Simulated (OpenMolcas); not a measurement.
# BH2S: excited-state calculation (part 1 of 2)

The run: excited-state calculation of BH2S, multiplicity 2. Method and program: CASSCF/ANO-XS-VDZP (OpenMolcas 26.06).

The geometry comes from this level: GFN2-xTB.

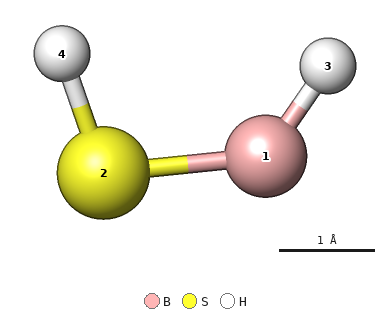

*The structure (ball-and-stick view, seen at a tilt; atoms are numbered from 1 in the order of the input).*

Input
```
&GATEWAY
 Coord
 4
 bohr
 B      0.72935870    -0.65760579     1.47415645
 S     -0.07254659     2.09723695    -0.05861930
 H      0.46744265    -2.73749506     0.83661955
 H     -1.12423587     1.29786390    -2.25215670
 Basis = ANO-XS-VDZP
 Group = NoSym

&SEWARD

&RASSCF
 FileOrb = $CurrDir/step2.RasOrb
 Spin = 2
 Nactel = 7 0 0
 Inactive = 8
 Ras2 = 7
 CIRoot = 4 4 1
 OrbListing = Nothing
 OrbAppear = Compact

&RASSI
 NrOfJobIphs = 1 all
```

Launch command:
```bash
export MOLCAS_MEM=1860
pymolcas step4.input > step4.log
```

Log
```
--- Start Module: gateway ---

                                              &GATEWAY

                       available to each process: 1.9 GB of memory, 1 thread

++    Symmetry information:
      ---------------------

                    Character Table for C1

                             E
                    a        1  x, y, xy, Rz, z, xz, Ry, yz, Rx, I
--

++    Basis set information:
      ----------------------

      Basis set label: B.ANO-XS...3S2P1D.

      Electronic valence basis set:
      ------------------
      Associated Effective Charge   5.000000 au
      Associated Actual Charge      5.000000 au
      Nuclear Model: Finite nucleus - Gaussian distribution
        Gaussian exponent, Xi/bohr**(-2):  7.11787E+08

      Shell  nPrim  nBasis  Cartesian Spherical Contaminant
         s       8       3        X
         p       4       2        X
         d       1       1                 X

      Basis set label: S.ANO-XS...4S3P1D.

      Electronic valence basis set:
      ------------------
      Associated Effective Charge  16.000000 au
      Associated Actual Charge     16.000000 au
      Nuclear Model: Finite nucleus - Gaussian distribution
        Gaussian exponent, Xi/bohr**(-2):  4.04080E+08

      Shell  nPrim  nBasis  Cartesian Spherical Contaminant
         s      11       4        X
         p       7       3        X
         d       1       1                 X

      Basis set label: H.ANO-XS...2S1P.

      Electronic valence basis set:
      ------------------
      Associated Effective Charge   1.000000 au
      Associated Actual Charge      1.000000 au
      Nuclear Model: Finite nucleus - Gaussian distribution
        Gaussian exponent, Xi/bohr**(-2):  2.12482E+09

      Shell  nPrim  nBasis  Cartesian Spherical Contaminant
         s       4       2        X
         p       1       1        X
--

++    Molecular structure info:
      -------------------------

                    ************************************************
                    **** Cartesian Coordinates / bohr, angstrom ****
                    ************************************************

     Center  Label                x              y              z                     x              y              z
        1      B1               0.729359      -0.657606       1.474156              0.385960      -0.347990       0.780090
        2      S2              -0.072547       2.097237      -0.058619             -0.038390       1.109810      -0.031020
        3      H3               0.467443      -2.737495       0.836620              0.247360      -1.448620       0.442720
        4      H4              -1.124236       1.297864      -2.252157             -0.594920       0.686800      -1.191790

                    ***************************************
                    *    InterNuclear Distances / bohr    *
                    ***************************************

               1 B1            2 S2            3 H3            4 H4
    1 B1       0.000000
    2 S2       3.252939        0.000000
    3 H3       2.191117        4.946481        0.000000
    4 H4       4.598378        2.560596        5.325232        0.000000

                    *******************************************
                    *    InterNuclear Distances / angstrom    *
                    *******************************************

               1 B1            2 S2            3 H3            4 H4
    1 B1       0.000000
    2 S2       1.721381        0.000000
    3 H3       1.159489        2.617565        0.000000
    4 H4       2.433357        1.355009        2.817992        0.000000
--

            Nuclear Potential Energy             37.63337830 au

--- Stop Module: gateway /rc=_RC_ALL_IS_WELL_ ---

--- Start Module: seward ---

                                              &SEWARD

                       available to each process: 1.9 GB of memory, 1 thread

               SEWARD will generate:
                  Multipole Moment integrals up to order  2
                  Kinetic Energy integrals
                  Nuclear Attraction integrals (finite nuclei - Gaussian type)
                  One-Electron Hamiltonian integrals
                  Velocity integrals
                  Orbital angular momentum around (  0.1122   1.2970   0.2873 )
                  Velocity quadrupole around (  0.1122   1.2970   0.2873 )
                  Two-Electron Repulsion integrals

                   Integrals are discarded if absolute value <: 1.00E-14
                   Integral cutoff threshold is set to       <: 1.00E-16

            Nuclear Potential Energy             37.63337830 au

      Basis set specifications :
      Symmetry species         a
      Basis functions           42

--- Stop Module: seward /rc=_RC_ALL_IS_WELL_ ---

--- Start Module: rasscf ---

                                              &RASSCF

                       available to each process: 1.9 GB of memory, 1 thread

      Header of the ONEINT file:
      --------------------------

      OrdInt status: non-squared

      Cartesian coordinates in angstrom:
      -----------------------------------------------------
      No.  Label        X            Y            Z
      -----------------------------------------------------
       1   B1         0.38596000  -0.34799000   0.78009000
       2   S2        -0.03839000   1.10981000  -0.03102000
       3   H3         0.24736000  -1.44862000   0.44272000
       4   H4        -0.59492000   0.68680000  -1.19179000
      -----------------------------------------------------
      Nuclear repulsion energy =   37.63337830

++    Wave function specifications:
      -----------------------------

      Number of closed shell electrons          16
      Number of electrons in active shells       7
      Max number of holes in RAS1 space          0
      Max nr of electrons in RAS3 space          0
      Number of inactive orbitals                8
      Number of active orbitals                  7
      Number of secondary orbitals              27
      Spin quantum number                      0.5
      State symmetry                             1
--

++    Orbital specifications:
      -----------------------

      Symmetry species                           1
                                                 a
      Frozen orbitals                            0
      Inactive orbitals                          8
      Active orbitals                            7
      RAS1 orbitals                              0
      RAS2 orbitals                              7
      RAS3 orbitals                              0
      Secondary orbitals                        27
      Deleted orbitals                           0
      Number of basis functions                 42
--

++    CI expansion specifications:
      ----------------------------

      Number of CSFs                           784
      Number of determinants                  1225
      Number of root(s) required                 4
      Root chosen for geometry opt.              4
      CI roots used                              1     2     3     4
      weights                                0.250 0.250 0.250 0.250
      highest root included in the CI            4
      max. size of the explicit Hamiltonian    200
--

++    Optimization specifications:
      ----------------------------

      RASSCF algorithm: Conventional
      Maximum number of macro iterations       200
      Maximum number of SX iterations          100
      Threshold for RASSCF energy            1.000E-08
      Threshold for max MO rotation          1.000E-01
      Threshold for max BLB element          1.000E-04
      Level shift parameter                  5.000E-01
      Make Quasi-Newton update
--

      The MO-coefficients are taken from the file:
      step2.RasOrb
      Title: RASSCF average (pseudo-natural) orbitals

      Total molecular charge    0.00

      ************************************************************************************************************************
      *                                            Wave function control section                                             *
      ************************************************************************************************************************

                                         RASSCF iterations: Energy and convergence statistics
                                         ----------------------------------------------------

          iter iter root      energy       change     param      element    value   shift minimum  type update hh:mm:ss
 Nr of preliminary CI iterations:   4
        1   1    5    0  -422.97671522    0.00E+00   2.26E-04   14  29 1  5.17E-05   0.14   0.00    SX    NO    0:00:00
        2   1    5    0  -422.97671525   -2.84E-08*  1.02E-04   14  29 1  1.47E-05   0.14   0.00    SX    NO    0:00:00
        3   1    4    0  -422.97671525   -3.77E-09   5.77E-05    7  13 1  7.47E-06   0.14   0.00    SX    NO    0:00:00
        4   6    5    0  -422.97671637   -1.12E-06*  1.48E-04   14  29 1 -3.98E-05   0.14   0.00    SX    NO    0:00:00
        5   1    4    0  -422.97671639   -1.43E-08*  8.56E-05   14  29 1 -1.09E-05   0.14   1.39    QN   YES    0:00:00
        6   4    4    0  -422.97671639   -4.50E-09   1.54E-04    7  13 1 -5.65E-06   0.14   1.13    QN   YES    0:00:00
      Convergence after  6 iterations
        7   3    4    0  -422.97671639   -6.56E-10   1.54E-04   14  29 1  9.52E-06   0.14   1.13    QN   YES    0:00:00

      ************************************************************************************************************************
                                                      Wave function printout:
                       occupation of active orbitals, and spin coupling of open shells (u,d: Spin up or down)
      ************************************************************************************************************************

      Note: transformation to natural orbitals
      has been made, which may change the order of the CSFs.

      printout of CI-coefficients larger than  0.05 for root  1
      energy=    -423.106982
      conf/sym  1111111     Coeff  Weight
             1  222u000  -0.96511 0.93144
             5  2220u00   0.07505 0.00563
             8  22udu00  -0.05021 0.00252
            12  2u2d0u0   0.12104 0.01465
            39  2u2u0d0  -0.08883 0.00789
            80  220u200  -0.05794 0.00336
            98  u2du200   0.05903 0.00349
           110  202u020  -0.07538 0.00568

      printout of CI-coefficients larger than  0.05 for root  2
      energy=    -423.001295
      conf/sym  1111111     Coeff  Weight
             3  2u22000   0.10606 0.01125
             6  22200u0  -0.97041 0.94169
             9  22ud0u0  -0.05434 0.00295
            36  22uu0d0   0.05274 0.00278
            65  2u20020  -0.07400 0.00548
           233  22002u0   0.05139 0.00264
           249  u2d02u0  -0.05664 0.00321

      printout of CI-coefficients larger than  0.05 for root  3
      energy=    -422.914350
      conf/sym  1111111     Coeff  Weight
             3  2u22000  -0.95574 0.91344
             6  22200u0  -0.11524 0.01328
            27  20220u0  -0.10438 0.01089
            38  2u2ud00  -0.05089 0.00259
            62  2u20200   0.06278 0.00394
            65  2u20020   0.14729 0.02169
           161  2u02200   0.05119 0.00262

      printout of CI-coefficients larger than  0.05 for root  4
      energy=    -422.884238
      conf/sym  1111111     Coeff  Weight
             1  222u000  -0.12209 0.01490
             2  22u2000  -0.08244 0.00680
            12  2u2d0u0  -0.95984 0.92130
            21  2ud20u0   0.05319 0.00283
            37  22uu00d  -0.05331 0.00284
            39  2u2u0d0  -0.07858 0.00617
            90  2ududu0  -0.06887 0.00474
           110  202u020   0.08527 0.00727
           281  2u0d2u0  -0.05921 0.00351

      Natural orbitals and occupation numbers for root  1
      sym 1:   1.981550   1.969396   1.972051   0.999331   0.026740   0.031082   0.019849

      Natural orbitals and occupation numbers for root  2
      sym 1:   1.979643   1.979148   1.966811   0.046268   0.020082   0.995006   0.013041

      Natural orbitals and occupation numbers for root  3
      sym 1:   1.983416   1.017707   1.977880   1.904716   0.036837   0.063103   0.016342

      Natural orbitals and occupation numbers for root  4
      sym 1:   1.979032   1.119249   1.962215   1.006675   0.031005   0.881165   0.020660

      ************************************************************************************************************************
      *                                                    Final results                                                     *
      ************************************************************************************************************************

++    Final optimization conditions:
      ------------------------------

      Average CI energy                            -422.97671639
      RASSCF energy for state  4                   -422.88423814
      Super-CI energy                                -0.00000000
      RASSCF energy change                            0.00000000
      Max change in MO coefficients               1.366E-04
      Max non-diagonal density matrix element     1.543E-04
      Maximum BLB matrix element                  9.522E-06
      (orbital pair  14,  29 in symmetry   1)
      Norm of electronic gradient            7.768E-02
--

      Final state energy(ies):
      ------------------------

::    RASSCF root number  1 Total energy:   -423.10698190
::    RASSCF root number  2 Total energy:   -423.00129510
::    RASSCF root number  3 Total energy:   -422.91435043
::    RASSCF root number  4 Total energy:   -422.88423814
      Von Neumann Entropy (Root   1) =  0.79796

      Mulliken population analysis for root number:  1
      -----------------------------------------------

++    Molecular charges:
      ------------------

      Mulliken charges per centre
      ---------------------------

                B1      S2      H3      H4
      Total    5.2921 15.9521  0.8815  0.8742

      N-E     -0.2921  0.0479  0.1185  0.1258

      Total electronic charge=   23.000000

      Total            charge=   -0.000000
--

      Expectation values of various properties for root number:  1
      -----------------------------------------------------------

++    Molecular properties:
      ---------------------

      Charge (e):
                      =   -0.0000
      Dipole Moment (debye):
      Origin of the operator (angstrom)=    0.0594    0.6864    0.1520
                   X= -6.7615E-01               Y= -2.1343E-01               Z= -1.3991E+00           Total=  1.5685E+00
      Quadrupole Moment (debye*angstrom):
      Origin of the operator (angstrom)=    0.0594    0.6864    0.1520
                  XX= -2.0732E+01              XY=  1.5277E-01              XZ=  2.6365E-01              YY= -2.0817E+01
                  YZ=  3.1167E-01              ZZ= -2.0308E+01
      In traceless form (debye*angstrom)
                  XX= -1.6929E-01              XY=  2.2916E-01              XZ=  3.9548E-01              YY= -2.9717E-01
                  YZ=  4.6750E-01              ZZ=  4.6645E-01
--

      Mulliken spin population analysis for root number:  1
      ---------------------------------------------------

++    Molecular charges:
      ------------------

      Mulliken spin population per centre
      ---------------------------

                B1      S2      H3      H4
      Total    0.9666 -0.0755  0.0141  0.0948

      Total electronic spin=    1.000000
--

      LoProp population analysis for root number:  1
      -----------------------------------------------

++    LoProp analysis:
      ----------------

++    Static properties:
      ------------------

      LoProp Charges per center

                   B1       S2       H3       H4
      Nuclear      5.0000  16.0000   1.0000   1.0000
      Electronic  -5.2122 -15.8520  -0.9838  -0.9520

      Total       -0.2122   0.1480   0.0162   0.0480
--

      Natural Bond Order analysis for root number:  1
```

The OpenMolcas run behind this (4 atoms in its input) took 3.9 s (wall time) on one thread of Arm Neoverse V1. The host was shared with other jobs.
